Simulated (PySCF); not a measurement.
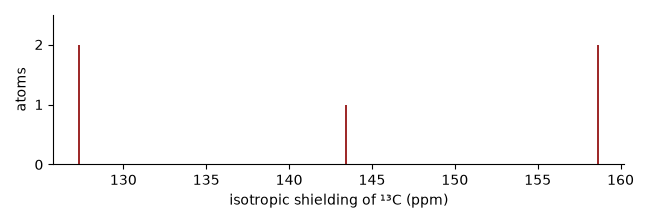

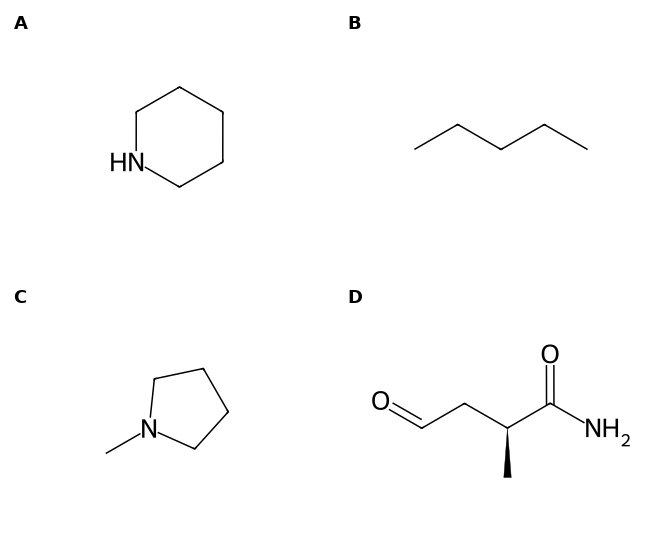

The sticks are computed shieldings of one of the molecules, for one fixed geometry (PBE0-D3(BJ)/def2-SVP) with near-equal lines merged to their mean. Low shielding means a high chemical shift. Method: GIAO PBE0/pcSseg-1 NMR shielding, non-relativistic, gas phase (PySCF 2.14.0).

### Match the spectrum to a structure.

C, `CN1CCCC1`. Its 5 C atoms give lines at 127.3 (2 atoms), 143.4, 158.7 (2 atoms) ppm.

Timing: 4 timed runs behind this (PBE0/pcSseg-1 NMR shielding; inputs of 17 atoms) took 12 to 27 s of wall time each, on one thread (processor not recorded).
